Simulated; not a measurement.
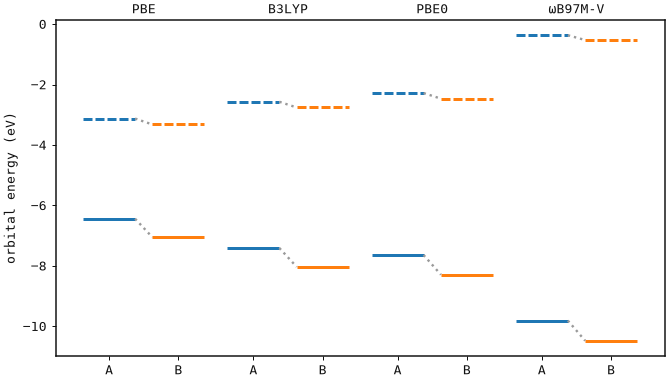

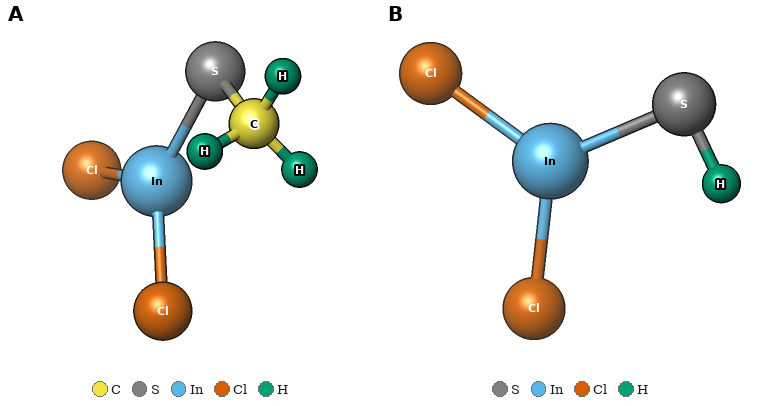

One change: A, CH₃Cl₂InS (SMILES C[S][In]([Cl])[Cl]), becomes B, InHSCl₂ (SMILES [SH][In]([Cl])[Cl]). CH₃ on S is replaced by H. HOMO (solid) and LUMO (dashed) computed in def2-TZVPP at PBE0-D4/def2-TZVP geometries, both minima by their frequencies, gas phase.

### What does the change do to HOMO and LUMO?

PBE: the HOMO falls by 0.61 eV, the LUMO falls by 0.20 eV, and the separation goes from 3.32 to 3.73 eV. B3LYP: the HOMO falls by 0.62 eV, the LUMO falls by 0.19 eV, and the separation goes from 4.84 to 5.28 eV. PBE0: the HOMO falls by 0.65 eV, the LUMO falls by 0.18 eV, and the separation goes from 5.36 to 5.83 eV. ωB97M-V: the HOMO falls by 0.67 eV, the LUMO falls by 0.16 eV, and the separation goes from 9.44 to 9.95 eV.

### Do the functionals agree on the effect?

They agree on the direction for both levels; the HOMO shift lies between −0.67 and −0.61 eV and the LUMO shift between −0.20 and −0.16 eV, while the separations themselves differ by up to 6.2 eV between functionals.

Caveats: core potentials past krypton; spin-orbit coupling is left out, and with In it can shift these values; one conformer of each flexible molecule.
